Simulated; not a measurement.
**Run report: WSi, geometry relaxation (part 1 of 2)**

- system: WSi (Pm-3m, 2 atoms in the cell)
- method: DFT, LDA, PAW with the program's default frozen-core files, scalar-relativistic, no spin polarisation

The structure was built on a prototype by a generator; it need not be a known phase. It belongs to a series of runs on one base structure; here: cell relaxed at zero pressure. Figures and captions count atoms from 1; the log counts them from 0 in places.

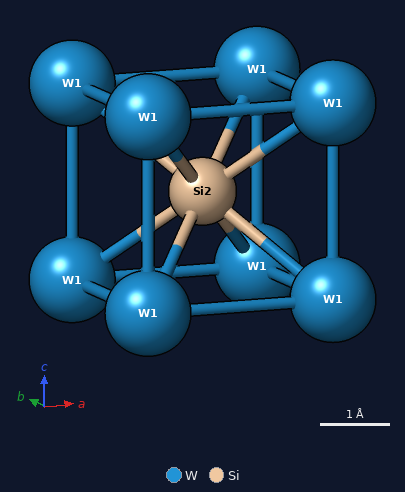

Figure 1. The starting structure (ball-and-stick view of the cell of the calculation, seen slightly off an axis; atoms are numbered from 1 in the order of the input). An atom can appear more than once, as a periodic image. Near neighbours in the periodic cell (some may lie outside the picture): W has 8 Si at 2.54 Å and 6 W at 2.93 Å; Si has 8 W at 2.54 Å.

### The input
```yaml
crystal:
  lattice:
    - [2.9294002053, 0.0, 0.0]
    - [0.0, 2.9294002053, 0.0]
    - [0.0, 0.0, 2.9294002053]
  atoms:
    - { symbol: W, position: [0.0, 0.0, 0.0] }
    - { symbol: Si, position: [0.5, 0.5, 0.5] }
kpoints:
  mp_grid: { grid: [13, 13, 13] }
scf:
  occupations: { method: fermi_dirac, width: 0.05 }
hamiltonian:
  xc: lda
  pseudopotentials: { kind: paw }
output:
  forces: true
  stress: true
relax:
  f_tol: 0.005
  max_steps: 40
  cell: {}
```

Run on 1 thread of Arm Neoverse V1, 112 GiB of memory available, shared host.

Run as:
```bash
dft run input.yaml --threads 1 --pin off --max-ram 2048MiB --backend cpu --events-out ev --progress --plain --runs-dir out
```

### What the program printed
```
Engine: dft, aarch64-unknown-linux-gnu
Pseudopotentials: kind: paw
Pseudopotential: W, paw, valence charge 14, recommended cutoff 420 eV (normal), W.paw
Pseudopotential: Si, paw, valence charge 4, recommended cutoff 420 eV (normal), Si.paw
Functional definition: SPW92
  exchange = slater_x
  correlation = pw_c
Crystal: 2 atoms, lattice volume = 25.138 Å³
Basis set: ecut = 420 eV, 461 PW (Γ)
Bands: 13, of which v1, the nominal top of the filled ones, is band 9 counted from 1 (8 counted from 0)
Symmetry: 48 space group operations
Space group: Pm-3m (ITA 221), of the structure as read, at distance tolerance 2.9e-5 Å
k-points: 84 of 2197
Non-local potential: W, projectors of the file, l = 0: 3, l = 1: 2, l = 2: 2, l = 3: 1
Non-local potential: Si, projectors of the file, l = 0: 2, l = 1: 2, l = 2: 2
PAW form: soft (Blöchl's): semilocal exchange-correlation on the pseudo side does not see the compensation charge
PAW frozen core: W, regenerated for the run's functional, and the local potential with it (the file was generated under x = pbe(κ = 0.804, μ = 0.2195149727645171), c = pbe(β = 0.06672455060314922))
PAW frozen core: Si, regenerated for the run's functional, and the local potential with it (the file was generated under x = pbe(κ = 0.804, μ = 0.2195149727645171), c = pbe(β = 0.06672455060314922))
PAW one-centre angular grid: W, 590 points (default); XC on 64 Gauss nodes
PAW one-centre angular grid: Si, 110 points (default); XC on 64 Gauss nodes
Initial density: superposition of atomic densities (neutral atoms: chi_scale 0, normalization atom), corrected by the library's trained network
Initial wavefunctions: pseudopotential atomic-orbital guess
Functional: x = slater, c = lda
SCF iter   1: F=—  HF=-10738.231836 eV  |F-HF|=—  |Δ(HF+E_count)|=         —  Δρ=7.59e-3  dr2=6.83e-3  ethr=1.77e-3  ⟨swp⟩=5.2  Hψ=6425  notcnv=0
preconditioner: auto → none  [metal: Δε(μ)=0.037 eV  Ē_g=8.825 eV  σ=0.050 eV  W_gap=0.18  n_scr=6 (ndim 8)  ℏωp=23.4 eV  f_vac=0.000  D(μ)=1.90/eV (n_scr^D=18)  sad-step TF]
SCF iter   2: F=—  HF=-10738.230524 eV  |F-HF|=—  |Δ(HF+E_count)|=   1.31e-3  Δρ=4.51e-3  dr2=2.72e-3  ethr=3.79e-5  ⟨swp⟩=1.0  Hψ=1765  notcnv=0
SCF iter   3: F=—  HF=-10738.229678 eV  |F-HF|=—  |Δ(HF+E_count)|=   8.46e-4  Δρ=2.46e-4  dr2=7.53e-6  ethr=1.51e-5  ⟨swp⟩=2.1  Hψ=1489  notcnv=0  defer=1
SCF iter   4: F=—  HF=-10738.229679 eV  |F-HF|=—  |Δ(HF+E_count)|=   7.15e-7  Δρ=3.08e-5  dr2=9.59e-8  ethr=4.19e-8  ⟨swp⟩=2.7  Hψ=1877  notcnv=0  defer=1
iter 5 did not close the SCF: its close was put off for the readings that it lacked (scf_convergence_deferred on its scf_iter line)
SCF iter   5: F=-10738.229679 eV  HF=-10738.229679 eV  |F-HF|=7.24e-9  |Δ(HF+E_count)|=   3.02e-8  Δρ=5.31e-6  dr2=8.29e-9  ethr=5.33e-10  ⟨swp⟩=2.0  Hψ=1835  notcnv=0  defer=1
SCF iter   6: F=-10738.229679 eV  HF=-10738.229679 eV  |F-HF|=2.55e-11  |Δ(HF+E_count)|=   2.60e-9  Δρ=5.48e-7  dr2=6.97e-11  ethr=4.61e-11  ⟨swp⟩=1.9  Hψ=3596  notcnv=0
SCF 1 converged in 6 iterations: F = -10738.229679 eV  dr2 = 6.97e-11
  greatest PAW one-centre occupation: 1.000 electrons in one spin orbital (limit 2), on the W atom at site 0 (counted from 0), in its partial waves of l = 0
relax step   1: F+E_penalty+E_count = -10738.22967912 eV  Δ(F+E_penalty+E_count) = +0.000e0 eV  max|allowed force component| = 2.465e-31 eV/Å  Δτ_max = 0.0000 Å  P = +26.120 GPa  Ω = 25.138 Å³  (6 SCF iters, dr2 threshold 1.00e-7 eV, accepted)
Crystal: 2 atoms, lattice volume = 28.226 Å³
Basis set: ecut = 420 eV, 515 PW (Γ)
Initial density: handed on by an earlier stage of this run
Initial wavefunctions: those handed on with the density
iter 1 solved again at ethr=1.37e-5 eV; its pass at ethr=3.10e-3 eV (dr2=2.46e-3 eV) is discarded
SCF iter   1: F=—  HF=-10738.376916 eV  |F-HF|=—  |Δ(HF+E_count)|=         —  Δρ=3.11e-3  dr2=2.31e-3  ethr=1.37e-5  ⟨swp⟩=2.0  Hψ=8100  notcnv=0
preconditioner: auto → none  [metal: Δε(μ)=0.011 eV  Ē_g=7.914 eV  σ=0.050 eV  W_gap=0.05  n_scr=6 (ndim 8)  ℏωp=22.1 eV  f_vac=0.000  D(μ)=2.40/eV (n_scr^D=26)]
SCF iter   2: F=—  HF=-10738.375609 eV  |F-HF|=—  |Δ(HF+E_count)|=   1.31e-3  Δρ=1.33e-3  dr2=2.94e-4  ethr=1.28e-5  ⟨swp⟩=2.6  Hψ=1765  notcnv=0
SCF iter   3: F=—  HF=-10738.375322 eV  |F-HF|=—  |Δ(HF+E_count)|=   2.87e-4  Δρ=1.23e-4  dr2=1.60e-6  ethr=1.64e-6  ⟨swp⟩=2.3  Hψ=1669  notcnv=0
SCF iter   4: F=—  HF=-10738.375323 eV  |F-HF|=—  |Δ(HF+E_count)|=   1.22e-6  Δρ=1.43e-5  dr2=2.81e-8  ethr=8.87e-9  ⟨swp⟩=2.0  Hψ=1824  notcnv=0
iter 5 did not close the SCF: its close was put off for the readings that it lacked (scf_convergence_deferred on its scf_iter line)
SCF iter   5: F=-10738.375323 eV  HF=-10738.375323 eV  |F-HF|=4.37e-11  |Δ(HF+E_count)|=   1.67e-8  Δρ=2.44e-6  dr2=6.82e-10  ethr=1.56e-10  ⟨swp⟩=2.8  Hψ=1830  notcnv=0
SCF iter   6: F=-10738.375323 eV  HF=-10738.375323 eV  |F-HF|=1.82e-12  |Δ(HF+E_count)|=  3.15e-10  Δρ=1.29e-7  dr2=5.79e-12  ethr=3.79e-12  ⟨swp⟩=1.0  Hψ=3300  notcnv=0
SCF 2 converged in 6 iterations: F = -10738.375323 eV  dr2 = 5.79e-12
relax step   2: F+E_penalty+E_count = -10738.37532315 eV  Δ(F+E_penalty+E_count) = -1.456e-1 eV  max|allowed force component| = 2.958e-31 eV/Å  Δτ_max = 0.0000 Å  P = -7.590 GPa  Ω = 28.226 Å³  energy of the carried Pulay correction = -1.045e-3 eV  (6 SCF iters, dr2 threshold 2.00e-7 eV, accepted)
Crystal: 2 atoms, lattice volume = 27.467 Å³
iter 1 solved again at ethr=6.01e-7 eV; its pass at ethr=3.10e-3 eV (dr2=1.08e-4 eV) is discarded
SCF iter   1: F=—  HF=-10738.396508 eV  |F-HF|=—  |Δ(HF+E_count)|=         —  Δρ=6.65e-4  dr2=8.95e-5  ethr=6.01e-7  ⟨swp⟩=2.1  Hψ=7428  notcnv=0
preconditioner: auto → none  [metal: Δε(μ)=0.047 eV  Ē_g=8.123 eV  σ=0.050 eV  W_gap=0.23  n_scr=6 (ndim 8)  ℏωp=22.4 eV  f_vac=0.000  D(μ)=2.24/eV (n_scr^D=26)]
SCF iter   2: F=—  HF=-10738.396452 eV  |F-HF|=—  |Δ(HF+E_count)|=   5.63e-5  Δρ=2.92e-4  dr2=1.25e-5  ethr=4.97e-7  ⟨swp⟩=2.5  Hψ=1664  notcnv=0
iter 3 did not close the SCF: its close was put off for the readings that it lacked (scf_convergence_deferred on its scf_iter line)
SCF iter   3: F=-10738.396439 eV  HF=-10738.396439 eV  |F-HF|=1.38e-10  |Δ(HF+E_count)|=   1.27e-5  Δρ=2.47e-5  dr2=6.26e-8  ethr=6.93e-8  ⟨swp⟩=2.2  Hψ=1726  notcnv=0
iter 4 did not close the SCF: its close was put off for the readings that it lacked (scf_convergence_deferred on its scf_iter line)
SCF iter   4: F=-10738.396439 eV  HF=-10738.396439 eV  |F-HF|=2.24e-10  |Δ(HF+E_count)|=   2.71e-8  Δρ=3.11e-6  dr2=1.21e-9  ethr=3.48e-10  ⟨swp⟩=2.0  Hψ=1842  notcnv=0
iter 5 did not close the SCF: its close was put off for the readings that it lacked (scf_convergence_deferred on its scf_iter line)
SCF iter   5: F=-10738.396439 eV  HF=-10738.396439 eV  |F-HF|=1.82e-12  |Δ(HF+E_count)|=  7.68e-10  Δρ=4.90e-7  dr2=2.80e-11  ethr=6.70e-12  ⟨swp⟩=2.7  Hψ=1779  notcnv=0
SCF iter   6: F=-10738.396439 eV  HF=-10738.396439 eV  |F-HF|=0.00e0  |Δ(HF+E_count)|=  5.46e-12  Δρ=2.42e-8  dr2=2.01e-13  ethr=1.00e-12  ⟨swp⟩=1.0  Hψ=2520  notcnv=0
SCF 3 converged in 6 iterations: F = -10738.396439 eV  dr2 = 2.01e-13
relax step   3: F+E_penalty+E_count = -10738.39643936 eV  Δ(F+E_penalty+E_count) = -2.112e-2 eV  max|allowed force component| = 1.216e-30 eV/Å  Δτ_max = 0.0000 Å  P = -1.054 GPa  Ω = 27.467 Å³  energy of the carried Pulay correction = -7.994e-4 eV  (6 SCF iters, dr2 threshold 2.00e-7 eV, accepted)
Crystal: 2 atoms, lattice volume = 27.348 Å³
iter 1 solved again at ethr=2.64e-8 eV; its pass at ethr=3.10e-3 eV (dr2=4.75e-6 eV) is discarded
SCF iter   1: F=—  HF=-10738.396851 eV  |F-HF|=—  |Δ(HF+E_count)|=         —  Δρ=1.08e-4  dr2=2.34e-6  ethr=2.64e-8  ⟨swp⟩=2.1  Hψ=6892  notcnv=0
preconditioner: auto → none  [metal: Δε(μ)=0.048 eV  Ē_g=8.157 eV  σ=0.050 eV  W_gap=0.24  n_scr=6 (ndim 8)  ℏωp=22.5 eV  f_vac=0.000  D(μ)=2.23/eV (n_scr^D=26)]
SCF iter   2: F=—  HF=-10738.396850 eV  |F-HF|=—  |Δ(HF+E_count)|=   1.51e-6  Δρ=4.73e-5  dr2=3.25e-7  ethr=1.30e-8  ⟨swp⟩=2.6  Hψ=1718  notcnv=0
iter 3 did not close the SCF: its close was put off for the readings that it lacked (scf_convergence_deferred on its scf_iter line)
SCF iter   3: F=-10738.396849 eV  HF=-10738.396849 eV  |F-HF|=1.46e-11  |Δ(HF+E_count)|=   3.40e-7  Δρ=3.97e-6  dr2=1.66e-9  ethr=1.80e-9  ⟨swp⟩=2.2  Hψ=1703  notcnv=0
iter 4 did not close the SCF: its close was put off for the readings that it lacked (scf_convergence_deferred on its scf_iter line)
SCF iter   4: F=-10738.396849 eV  HF=-10738.396849 eV  |F-HF|=1.82e-12  |Δ(HF+E_count)|=  6.86e-10  Δρ=5.18e-7  dr2=3.57e-11  ethr=9.20e-12  ⟨swp⟩=2.0  Hψ=1856  notcnv=0
iter 5 did not close the SCF: its close was put off for the readings that it lacked (scf_convergence_deferred on its scf_iter line)
SCF iter   5: F=-10738.396849 eV  HF=-10738.396849 eV  |F-HF|=1.82e-12  |Δ(HF+E_count)|=  1.46e-11  Δρ=7.76e-8  dr2=7.90e-13  ethr=1.00e-12  ⟨swp⟩=1.1  Hψ=1117  notcnv=0
SCF iter   6: F=-10738.396849 eV  HF=-10738.396849 eV  |F-HF|=5.46e-12  |Δ(HF+E_count)|=  1.82e-12  Δρ=6.17e-9  dr2=6.68e-15  ethr=1.00e-12  ⟨swp⟩=1.0  Hψ=2520  notcnv=0
SCF 4 converged in 6 iterations: F = -10738.396849 eV  dr2 = 6.68e-15
relax step   4: F+E_penalty+E_count = -10738.39684924 eV  Δ(F+E_penalty+E_count) = -4.099e-4 eV  max|allowed force component| = 6.163e-32 eV/Å  Δτ_max = 0.0000 Å  P = +0.057 GPa  Ω = 27.348 Å³  energy of the carried Pulay correction = -7.603e-4 eV  (6 SCF iters, dr2 threshold 2.00e-7 eV, accepted)
Crystal: 2 atoms, lattice volume = 27.354 Å³
iter 1 solved again at ethr=7.10e-11 eV; its pass at ethr=3.10e-3 eV (dr2=1.28e-8 eV) is discarded
SCF iter   1: F=—  HF=-10738.396848 eV  |F-HF|=—  |Δ(HF+E_count)|=         —  Δρ=5.52e-6  dr2=6.16e-9  ethr=7.10e-11  ⟨swp⟩=2.2  Hψ=6888  notcnv=0
preconditioner: auto → none  [metal: Δε(μ)=0.048 eV  Ē_g=8.155 eV  σ=0.050 eV  W_gap=0.23  n_scr=6 (ndim 8)  ℏωp=22.5 eV  f_vac=0.000  D(μ)=2.23/eV (n_scr^D=26)]
iter 2 did not close the SCF: its close was put off for the readings that it lacked (scf_convergence_deferred on its scf_iter line)
SCF iter   2: F=-10738.396848 eV  HF=-10738.396848 eV  |F-HF|=1.06e-9  |Δ(HF+E_count)|=   3.99e-9  Δρ=2.42e-6  dr2=8.53e-10  ethr=3.42e-11  ⟨swp⟩=2.6  Hψ=1720  notcnv=0
iter 3 did not close the SCF: its close was put off for the readings that it lacked (scf_convergence_deferred on its scf_iter line)
SCF iter   3: F=-10738.396848 eV  HF=-10738.396848 eV  |F-HF|=7.28e-12  |Δ(HF+E_count)|=  8.89e-10  Δρ=2.04e-7  dr2=4.40e-12  ethr=4.74e-12  ⟨swp⟩=2.2  Hψ=1685  notcnv=0
iter 4 did not close the SCF: its close was put off for the readings that it lacked (scf_convergence_deferred on its scf_iter line)
SCF iter   4: F=-10738.396848 eV  HF=-10738.396848 eV  |F-HF|=9.09e-12  |Δ(HF+E_count)|=  1.09e-11  Δρ=2.48e-8  dr2=6.20e-14  ethr=1.00e-12  ⟨swp⟩=1.0  Hψ=1092  notcnv=0
iter 5 did not close the SCF: its close was put off for the readings that it lacked (scf_convergence_deferred on its scf_iter line)
SCF iter   5: F=-10738.396848 eV  HF=-10738.396848 eV  |F-HF|=1.82e-12  |Δ(HF+E_count)|=  7.28e-12  Δρ=4.36e-9  dr2=1.75e-15  ethr=1.00e-12  ⟨swp⟩=1.0  Hψ=1092  notcnv=0
SCF iter   6: F=-10738.396848 eV  HF=-10738.396848 eV  |F-HF|=1.09e-11  |Δ(HF+E_count)|=  9.09e-12  Δρ=1.35e-9  dr2=8.60e-16  ethr=1.00e-12  ⟨swp⟩=1.0  Hψ=2520  notcnv=0
SCF 5 converged in 6 iterations: F = -10738.396848 eV  dr2 = 8.60e-16
```

Time and hardware: the run behind this (2 atoms in its input) took 9.9 s of wall time on one thread of Arm Neoverse V1. The machine was shared, and the program was a development build.
